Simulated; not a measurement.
# Charge states of W_C in C

W on a C site (W_C) in C (Fd3̄m), in a supercell of 128 atoms. The total energies were computed with PBEsol. Formation energies are given with chemical potentials of the pure elements. Each straight piece belongs to one charge state, whose charge is the slope; dots mark the transition levels.

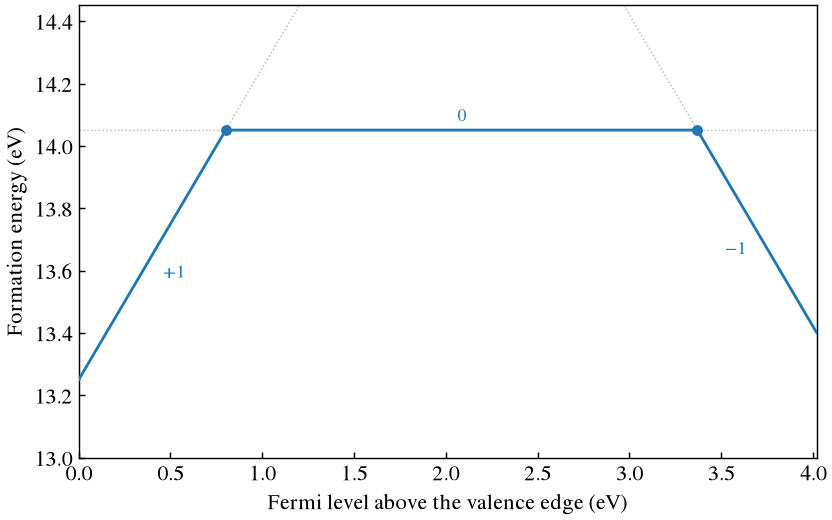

As the Fermi level rises through the gap, the lowest state goes +1 → 0 → −1. The transition levels are ε(+1/0) = 0.80 eV and ε(0/−1) = 3.37 eV, counted from the valence edge.

| charge state | formation energy at the valence edge (eV) | at the conduction edge (eV) |
| --- | --- | --- |
| +1 | 13.25 | 17.27 |
| 0 | 14.05 | 14.05 |
| −1 | 17.42 | 13.40 |

Charge states from +1 to −1 were run. Charged states carry corrections for the periodic images and the potential's zero, of up to 0.77 eV. The gap of 4.02 eV is that of PBEsol, which is as a rule too small; with a hybrid functional levels can move by an eV or more too. The chemical potential of W is that of the pure element; where a compound with the host's elements holds it more firmly, the true limit is lower, which raises all these energies alike and leaves the levels alone.

Wall times in the study that this comes from, which may hold more runs than are used here, all on 4 threads of Arm Neoverse V2, shared host:

| run | level | formula | atoms | charge | k-mesh | cutoff | runs | wall time |
| --- | --- | --- | --- | --- | --- | --- | --- | --- |
| relaxation of atoms | PBEsol, spin-polarised | WC127 | 128 | -1 | 1×1×1 | 420 eV | 1 | 4.8 min |
| relaxation of atoms | PBEsol | WC127 | 128 | 0 | 1×1×1 | 420 eV | 1 | 4.4 min |
| relaxation of atoms | PBEsol, spin-polarised | WC127 | 128 | 0 | 1×1×1 | 420 eV | 1 | 2.6 min |
| relaxation of atoms | PBEsol, spin-polarised | WC127 | 128 | +1 | 1×1×1 | 420 eV | 1 | 4.2 min |
| relaxation of atoms and bands | PBEsol | C | 2 | 0 | 4×4×4 | 420 eV | 1 | 0.66 s |
| SCF and fields at the nuclei, from a saved state | PBEsol, spin-polarised | WC127 | 128 | -1 | 2×2×2 | 420 eV | 1 | 3.7 min |
| SCF, from a saved state | PBEsol | WC127 | 128 | 0 | 2×2×2 | 420 eV | 3 | 83 s to 1.9 min each |
| SCF and fields at the nuclei, from a saved state | PBEsol, spin-polarised | WC127 | 128 | 0 | 2×2×2 | 420 eV | 1 | 3.6 min |
| SCF and fields at the nuclei, from a saved state | PBEsol, spin-polarised | WC127 | 128 | +1 | 2×2×2 | 420 eV | 1 | 4 min |
| SCF and bands | PBEsol | C | 2 | 0 | 8×8×8 | 420 eV | 1 | 0.56 s |
| place-levels (post-processing) | PBEsol | WC127 | 128 | 0 | – | – | 1 | 0.55 s |

Each time is that of one step. Some steps read the files of earlier runs, which need not all be listed here.
